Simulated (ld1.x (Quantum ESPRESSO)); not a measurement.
# Pseudopotential generation for N

Nitrogen (N, Z = 7), core [He], reference valence 2s2 2p3, valence charge 5. Computed at this level: ultrasoft potential, PBEsol, non-relativistic, made with ld1.x (Quantum ESPRESSO) 7.5.

## Key numbers

- outcome: generated, but the overlap operator is not positive, so unusable
- configuration tests: test run stopped at test 2 of 7 (negative rho)
- lowest eigenvalue of the overlap operator S in a Bessel basis (separate test): -5.6 (p channel); it is negative, so in a basis up to 400 Ry S is not positive definite
- largest excitation error among the tests solved: -289 meV (all-electron minus pseudo) for 2s2 2p2
- range over which the phases arctan(r u′/u) at the test radius agree within 0.05 rad (a looser test near the poles than one of phase shifts): s: over the whole range computed; p: not judged
- hardware: 1 CPU thread, shared host
- wall time: 1.3 s

## Remarks

The scattering phases part by more than π/2 and stay apart in p from about 2.6 Ry: a level there is either far displaced or one that only the pseudo-atom has. The p channel couldn't be tested for ghost states or cutoffs, since the overlap operator isn't positive definite there.

## Input file
```
 &input
   title='N', zed=7., rel=0, dft='PBESOL', iswitch=3,
   config='[He] 2s2 2p3',
   nld=2, rlderiv=1.80, eminld=-3.0, emaxld=5.0, deld=0.02
 /
 &inputp
   pseudotype=3, tm=.true., lloc=-1, rcloc=0.85,
   nlcc=.true., new_core_ps=.true., rcore=0.85,
   file_pseudopw='N.UPF', file_wfcaegen='ae.wfc', file_wfcncgen='nc.wfc', file_beta='beta', file_chi='chi', file_wfcusgen='us.wfc'
 /
4
2S  1  0   2.00   0.00  0.75  0.90  0.0
2S  1  0   0.00   1.20  0.75  0.90  0.0
2P  2  1   3.00   0.00  1.25  1.65  0.0
2P  2  1   0.00   3.45  1.25  1.65  0.0
 &test
   configts(1)='2s2 2p3'
 /
```

## Input of the test run
```
 &input
   title='N', zed=7., rel=0, dft='PBESOL', iswitch=2,
   config='[He] 2s2 2p3'
 /
 &test
   file_pseudo='N.UPF', nconf=8,
   configts(1)='2s2 2p3',
   configts(2)='2s2 2p2',
   configts(3)='2s2 2p1',
   configts(4)='2s2 2p0',
   configts(5)='2s1 2p3',
   configts(6)='2s2 2p3.3',
   configts(7)='2s1 2p0',
   configts(8)='2s0 2p5'
 /
```

Run as:
```bash
ld1.x < N.in > N.out
```

## Log
```
     Program LD1 v.7.5
     --------------------------- All-electron run ----------------------------

     N

     atomic number is  7.00
     dft =PBESOL   lsd =0 sic =0 latt =0  beta=0.20 tr2=1.0E-14
     Exchange-correlation= PBESOL
                           (   1   4  10   8   0   0   0)
     mesh =1085 r(mesh) =  99.89202 a.u. xmin = -7.00 dx = 0.01250
     1 Ry =  13.60569312 eV

     n l     nl                  e(Ry)          e(Ha)          e(eV)
     1 0     1S 1( 2.00)       -28.1387       -14.0694      -382.8470
     2 0     2S 1( 2.00)        -1.3546        -0.6773       -18.4308
     2 1     2P 1( 3.00)        -0.5175        -0.2587        -7.0409

     final scf error:  3.1E-15 reached in  19 iterations

     Etot =    -108.420280 Ry,     -54.210140 Ha,   -1475.133055 eV

     Ekin =     108.028000 Ry,      54.014000 Ha,    1469.795818 eV
     Encl =    -255.416321 Ry,    -127.708161 Ha,   -3475.116083 eV
     Eh   =      51.644260 Ry,      25.822130 Ha,     702.655954 eV
     Exc  =     -12.676219 Ry,      -6.338109 Ha,    -172.468744 eV

     normalization and overlap integrals

     s(1S/1S) =  1.000000  <r> =   0.2304  <r2> =    0.0718  r(max) =   0.1483
     s(2S/2S) =  1.000000  <r> =   1.3245  <r2> =    2.1302  r(max) =   1.0167
     s(2P/2P) =  1.000000  <r> =   1.4835  <r2> =    2.9119  r(max) =   0.9793

     ------------------------ End of All-electron run ------------------------

     --------------------- Generating US pseudopotential ---------------------

      Generating local potential from pseudized AE potential:
      Matching radius rcloc =   0.8500

      Local pseudo, rcloc= 0.843 Estimated cut-off energy=    33.58 Ry

      Computing core charge for nlcc:

       r > 0.85 : true rho core
      Core charge pseudized with two Bessel functions
      Integrated core pseudo-charge :   0.15

      Wfc   2S  rcut= 0.744  Using Troullier-Martins method
      Wfc-us  2S rcutus= 0.909  Estimated cut-off energy=    52.44 Ry

      Wfc   2S  rcut= 0.744  Using Troullier-Martins method
      Wfc-us  2S rcutus= 0.909  Estimated cut-off energy=    56.64 Ry

      Wfc   2P  rcut= 1.257  Using Troullier-Martins method
      Wfc-us  2P rcutus= 1.655  Estimated cut-off energy=    28.53 Ry

      Wfc   2P  rcut= 1.257  Using Troullier-Martins method
      Wfc-us  2P rcutus= 1.655  Estimated cut-off energy=    59.23 Ry

     ------------------- End of pseudopotential generation -------------------

     --------------------------- All-electron run ----------------------------

     N

     atomic number is  7.00
     dft =PBESOL   lsd =0 sic =0 latt =0  beta=0.20 tr2=1.0E-14
     Exchange-correlation= PBESOL
                           (   1   4  10   8   0   0   0)
     mesh =1085 r(mesh) =  99.89202 a.u. xmin = -7.00 dx = 0.01250
     1 Ry =  13.60569312 eV

     n l     nl                  e(Ry)          e(Ha)          e(eV)
     1 0     1S 1( 2.00)       -28.1387       -14.0694      -382.8470
     2 0     2S 1( 2.00)        -1.3546        -0.6773       -18.4308
     2 1     2P 1( 3.00)        -0.5175        -0.2587        -7.0409

     final scf error:  3.1E-15 reached in  19 iterations

     Etot =    -108.420280 Ry,     -54.210140 Ha,   -1475.133055 eV

     Ekin =     108.028000 Ry,      54.014000 Ha,    1469.795818 eV
     Encl =    -255.416321 Ry,    -127.708161 Ha,   -3475.116083 eV
     Eh   =      51.644260 Ry,      25.822130 Ha,     702.655954 eV
     Exc  =     -12.676219 Ry,      -6.338109 Ha,    -172.468744 eV

     normalization and overlap integrals

     s(1S/1S) =  1.000000  <r> =   0.2304  <r2> =    0.0718  r(max) =   0.1483
     s(2S/2S) =  1.000000  <r> =   1.3245  <r2> =    2.1302  r(max) =   1.0167
     s(2P/2P) =  1.000000  <r> =   1.4835  <r2> =    2.9119  r(max) =   0.9793

     ------------------------ End of All-electron run ------------------------

     Computing logarithmic derivative in   1.79564
     Computing logarithmic derivative in   1.79564
     Computing the partial wave expansion
     R is outside the sphere for l=    0 j= 0.00
     R is outside the sphere for l=    0 j= 0.00
     R is outside the sphere for l=    1 j= 0.00
     R is outside the sphere for l=    1 j= 0.00

     ---------------------- Testing the pseudopotential ----------------------

     N

     atomic number is  7.00   valence charge is  5.00
     dft =PBESOL   lsd =0 sic =0 latt =0  beta=0.20 tr2=1.0E-14
     mesh =1085 r(mesh) =  99.89202 xmin = -7.00 dx = 0.01250

     n l     nl             e AE (Ry)        e PS (Ry)    De AE-PS (Ry)
     1 0     2S   1( 2.00)       -1.35464       -1.35464        0.00000
     2 1     2P   1( 3.00)       -0.51750       -0.51750        0.00000

     eps = 2.0E-16  iter =  1

     Etot =    -108.420280 Ry,     -54.210140 Ha,   -1475.133055 eV
     Etotps =   -19.396406 Ry,      -9.698203 Ha,    -263.901544 eV

     Ekin =       8.479641 Ry,       4.239820 Ha,     115.371390 eV
     Encl =     -44.699480 Ry,     -22.349740 Ha,    -608.167410 eV
     Ehrt =      16.262710 Ry,       8.131355 Ha,     221.265437 eV
     Ecxc =      -4.607897 Ry,      -2.303948 Ha,     -62.693629 eV
     (Ecc =      -0.138987 Ry,      -0.069493 Ha,      -1.891011 eV)
     Epseu=       5.168621 Ry,       2.584310 Ha,      70.322667 eV

     ---------------------- End of pseudopotential test ----------------------
```

## Output of the test run (extracts)
```
     ---------------------- Testing the pseudopotential ----------------------

     N

     atomic number is  7.00   valence charge is  5.00
     dft =PBESOL   lsd =0 sic =0 latt =0  beta=0.20 tr2=1.0E-14
     mesh =1085 r(mesh) =  99.89202 xmin = -7.00 dx = 0.01250

     n l     nl             e AE (Ry)        e PS (Ry)    De AE-PS (Ry)
     1 0     2S   1( 2.00)       -1.35464       -1.35464       -0.00000
     2 1     2P   1( 3.00)       -0.51750       -0.51750       -0.00000

     eps = 6.9E-16  iter =  1

     Etot =    -108.420280 Ry,     -54.210140 Ha,   -1475.133055 eV
     Etotps =   -19.396406 Ry,      -9.698203 Ha,    -263.901544 eV

     Ekin =       8.479641 Ry,       4.239820 Ha,     115.371390 eV
     Encl =     -44.699480 Ry,     -22.349740 Ha,    -608.167410 eV
     Ehrt =      16.262710 Ry,       8.131355 Ha,     221.265437 eV
     Ecxc =      -4.607897 Ry,      -2.303948 Ha,     -62.693629 eV
     (Ecc =      -0.138987 Ry,      -0.069493 Ha,      -1.891011 eV)
     Epseu=       5.168621 Ry,       2.584310 Ha,      70.322667 eV

     ---------------------- End of pseudopotential test ----------------------

     ---------------------- Testing the pseudopotential ----------------------

     N

     atomic number is  7.00   valence charge is  5.00
     dft =PBESOL   lsd =0 sic =0 latt =0  beta=0.20 tr2=1.0E-14
     mesh =1085 r(mesh) =  99.89202 xmin = -7.00 dx = 0.01250

     n l     nl             e AE (Ry)        e PS (Ry)    De AE-PS (Ry)
     1 0     2S   1( 2.00)       -2.37232       -2.41098        0.03866  !
     2 1     2P   1( 2.00)       -1.51432       -1.54382        0.02950  !

     eps = 9.8E-15  iter = 50

     Etot =    -107.426099 Ry,     -53.713049 Ha,   -1461.606535 eV
     Etotps =   -18.380953 Ry,      -9.190477 Ha,    -250.085611 eV
     dEtot_ae =       0.994181 Ry
     dEtot_ps =       1.015452 Ry,   Delta E=      -0.021271 Ry

     Ekin =       6.522530 Ry,       3.261265 Ha,      88.743544 eV
     Encl =     -37.984103 Ry,     -18.992051 Ha,    -516.800046 eV
     Ehrt =      11.357761 Ry,       5.678880 Ha,     154.530206 eV
     Ecxc =      -3.811839 Ry,      -1.905920 Ha,     -51.862715 eV
     (Ecc =      -0.138987 Ry,      -0.069493 Ha,      -1.891011 eV)
     Epseu=       5.534698 Ry,       2.767349 Ha,      75.303400 eV

     ---------------------- End of pseudopotential test ----------------------
```

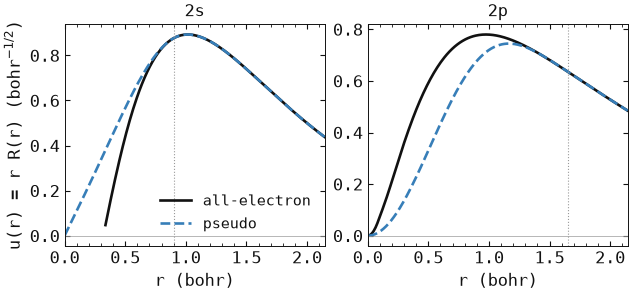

Partial waves u(r) = r R(r), all-electron (solid) and pseudo (dashed). Dotted lines mark the matching radii. The innermost oscillations of some all-electron curves aren't drawn. Pseudo-waves: 2s has no node; 2p has no node. The p channel couldn't be tested for ghost states or cutoffs, since the overlap operator isn't positive definite there.

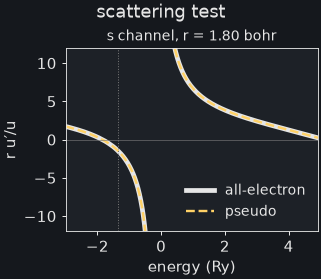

Logarithmic derivatives r u′/u at the test radius against energy, all-electron atom (solid) and pseudo-atom (dashed). Here u = r R(r). The dotted line marks the reference energy of the channel. Not drawn: p: not judged.

- Zeros of the logarithmic derivative: s: all-electron -1.8 Ry, pseudo -1.8 Ry.
- Poles, where the radial function vanishes at the test radius: s: all-electron at -0.1 Ry, pseudo at -0.1 Ry. The potential isn't sound: its overlap operator has a negative eigenvalue, -5.6.

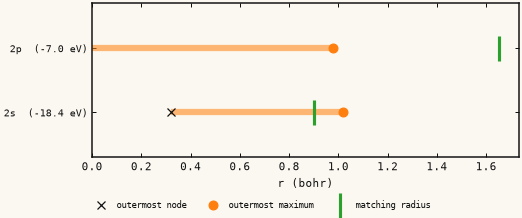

Outer shells of the all-electron reference atom: each bar runs from the outermost node (or the nucleus) to the outermost maximum of u(r); the tick is the radius chosen for the pseudo-wave. Shells without a tick have no pseudo-wave of their own. Levels, nodes and maxima are from ld1.x, non-relativistic.

- Radii against the shells: 2s: 0.90 bohr, between node and maximum; 2p: 1.65 bohr, outside the maximum.
